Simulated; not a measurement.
C$_{5}$H$_{6}$NP

```xyz
13

C    -1.6662   -0.7126   -0.7238
C    -0.2858   -0.4096   -0.2028
C     0.7877   -1.2415   -0.5688
C     2.2284    0.3862    0.9215
C     1.0000    1.0201    1.1109
N    -0.1788    0.6625    0.5948
P     2.4322   -1.0348   -0.0602
H    -2.3768    0.0302   -0.3397
H    -1.9923   -1.7184   -0.4129
H    -1.6844   -0.6927   -1.8256
H     0.5684   -2.0898   -1.2292
H     3.1087    0.8087    1.4190
H     0.9679    1.9151    1.7504
```

Geometry: r2SCAN-D4/def2-SVP.

Level of theory: isolated molecule in a Gaussian basis; Kohn-Sham density functional theory, functional PBE0.

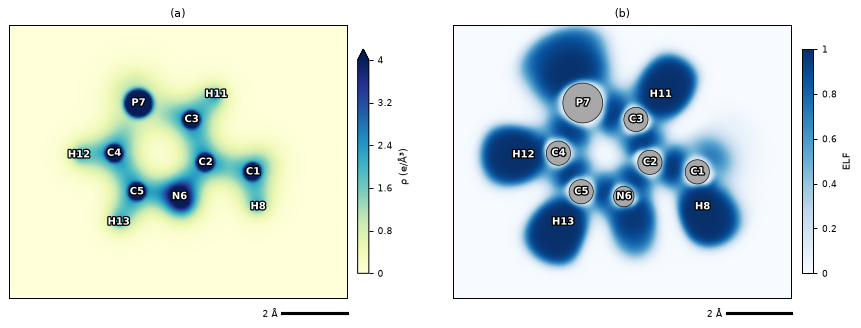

Figure 1. (a) total electron density; (b) ELF on the plane of atoms C5, C4 and P7. Grey discs cover the atomic cores in the ELF map.

**Read the bonding off the picture.**

- The plane passes through C, N, P and H nuclei.
- C–N (1.34 Å): ρ is about 2.5 e/Å³ halfway; the ELF peaks at about 0.90 between the atoms: localised, covalent bonding.
- C–C (1.40 Å): ρ at the midpoint is about 2.1 e/Å³; the ELF peaks at about 0.95 between the atoms; localised, covalent bonding.
- C–P (1.73 Å): ρ at the midpoint is about 1.3 e/Å³; the ELF peaks at about 0.95 between the atoms: localised, covalent bonding.
- C–H (1.10 Å): ρ at the midpoint is about 1.9 e/Å³; the ELF climbs to about 1 towards the hydrogen, as it does in any bond to H: an ordinary covalent bond to hydrogen.
- C–C (1.51 Å): the density is about 1.7 e/Å³ at the midpoint; the ELF peaks at about 0.95 between the atoms; localised, covalent bonding.
- The ELF also peaks beside N6 and P7, away from the bonds: lone-pair regions.

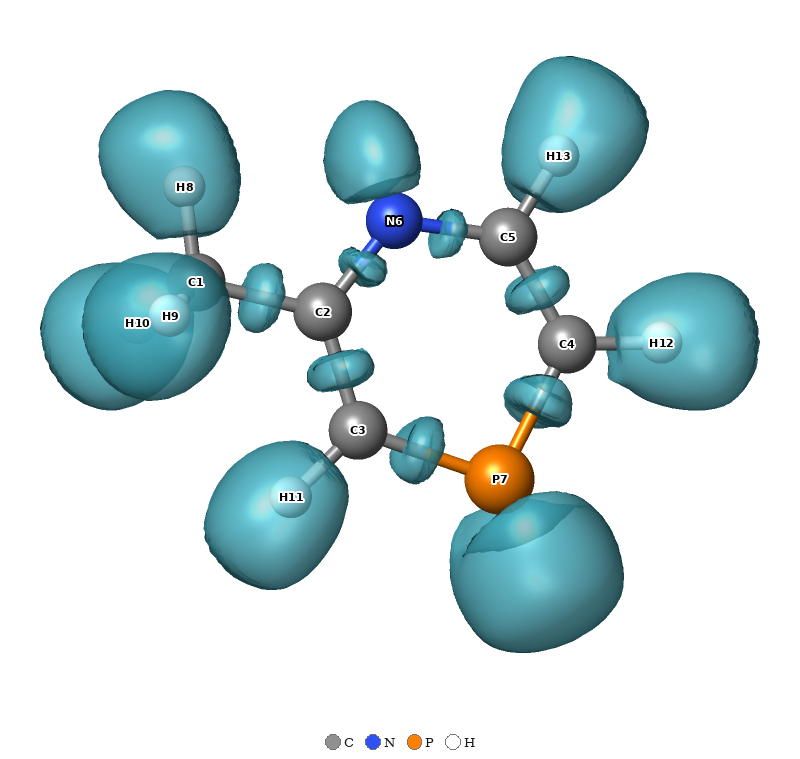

Figure 2. Isosurface of the electron localisation function at 0.85 (cyan), seen at a tilt. Core shells and regions of very low density are left out.

**Describe the localisation domains.**

The ELF exceeds this value in three regions between bonded C–C atoms (shared pairs), two regions between bonded C–N atoms (shared pairs), two regions between bonded C–P atoms (shared pairs), six regions around hydrogen nuclei, one lobe on N, pointing away from the bonds (lone pairs) and one lobe on P, pointing away from the bonds (lone pairs).

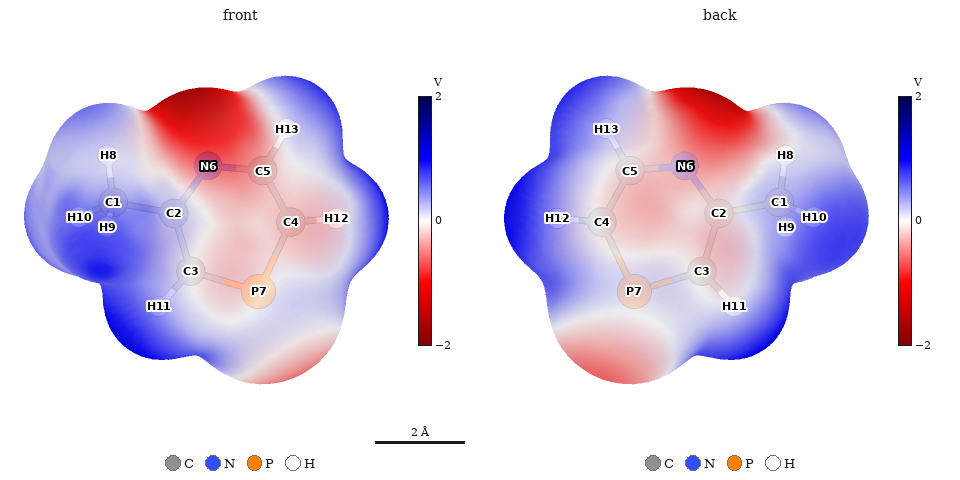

Figure 3. The molecular electrostatic potential painted on the density surface at 0.002 e/bohr³, seen from the front and from behind; the colour scale runs from red (negative) to blue (positive).

**Which sites attract a positive test charge, and which a negative one?**

A positive charge is drawn to the negative regions and a negative charge to the positive ones. The most negative region (about −1.6 V) lies over N6, the most positive (about +1.1 V) over H11 and H12. N6 is a likely acceptor of a hydrogen bond.

**What dipole moment does the calculation give?**

Its dipole moment is 0.60 D.

Timing: the run behind this (13 atoms in its input) took 4.8 s on 4 threads of Arm Neoverse V1. Command: `dft run input.yaml --threads 4 --pin off --max-ram 7830MiB --events-out events.jsonl --progress --plain --runs-dir runs`. The host was shared, so the time is rough. The program was a development build.
